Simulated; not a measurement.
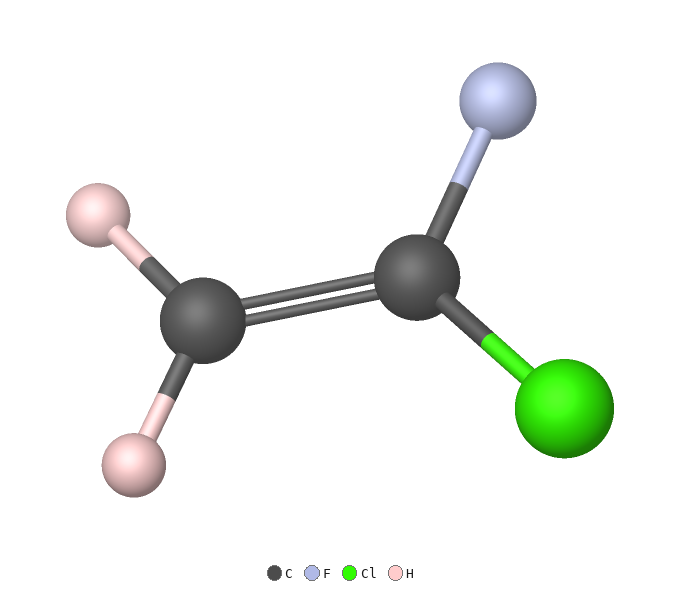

Geometry: atoms displaced at random (about 0.07 Å) from a stationary point of GFN2-xTB. Method: RHF-CCSD(T), frozen core/def2-TZVPP.

Computed properties:

The species is C2H2ClF (`C=C(F)Cl`).
- dipole moment: 1.22 D
- T1 diagnostic: 0.012

Cost: the CCSD(T)/def2-TZVPP run behind this (6 atoms in its input) took 1.8 min (wall time) on 4 threads (processor not recorded). The program was a development build.
